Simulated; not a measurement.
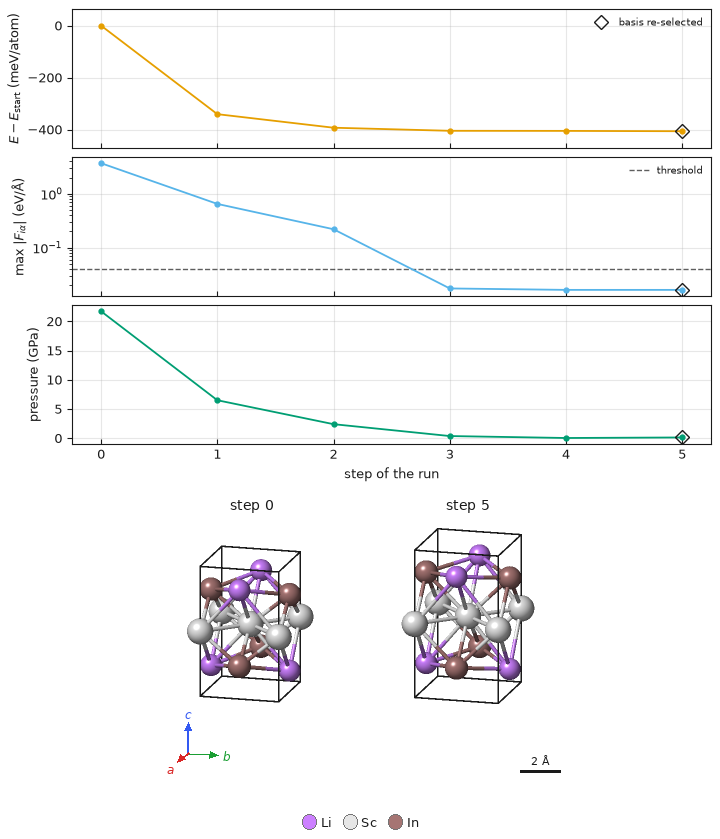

First and last geometry of a relaxation of crystalline LiScIn (built on the MgMnGe type) (coarse preliminary run), with the history of the run. Style: ball-and-stick. Shown: the cell of the calculation, slightly off an axis.

Case: MgMnGe type (P4/nmm, No. 129).

Level of theory: DFT PBE, scalar-relativistic, plane waves, PAW. Set-up: plane-wave cutoff 420 eV; k-point mesh 4 × 4 × 4; occupations gaussian; smearing width 0.1 eV; no spin polarisation; cell and atoms relaxed; force threshold 0.04 eV/Å; at most 70 steps.

Read the history and describe the run.

It converged. The largest moves relative to the cell, 0.23 Å, are those of In atoms. By element the largest moves are In 0.23 Å, Li 0.01 Å. Sc stays in place. Cell: a = b 4.095 → 4.351 Å (+6.2 %), c 6.759 → 7.670 Å (+13.5 %). Volume +28.1 %. Some distances before and after: In–Sc 2.648 → 3.051 Å, Li–Sc 3.066 → 3.392 Å, Sc–Sc 2.896 → 3.076 Å, In–Li 2.958 → 3.111 Å. The space group stays P4/nmm (No. 129). The energy falls by 406 meV per atom in 4 accepted moves (5 points after the start). The largest force component goes from 3.7 to 0.016 eV/Å. The pressure goes from 21.72 to 0.13 GPa. The SCF was repeated once at an unchanged geometry on a basis and grid sized afresh for the cell, which shifted the energy by 1.3 meV per atom at most. Cost: 36 s on 1 thread of Arm Neoverse V1 (shared host), peak memory 0.42 GiB.

```
step  E − E(0), meV/atom  largest force component, eV/Å  pressure, GPa  volume, Å³/atom                      note
   0                0.00                         3.7018          21.72           18.894                          
   1             -340.77                         0.6499           6.50           21.379                          
   2             -392.97                         0.2201           2.40           22.958                          
   3             -404.82                         0.0175           0.37           23.964                          
   4             -405.18                         0.0165           0.04           24.196                          
   5             -406.43                         0.0165           0.13           24.196  same geometry, new basis
```

Limits of the set-up: the k-point mesh is coarse for a cell with partly filled bands.
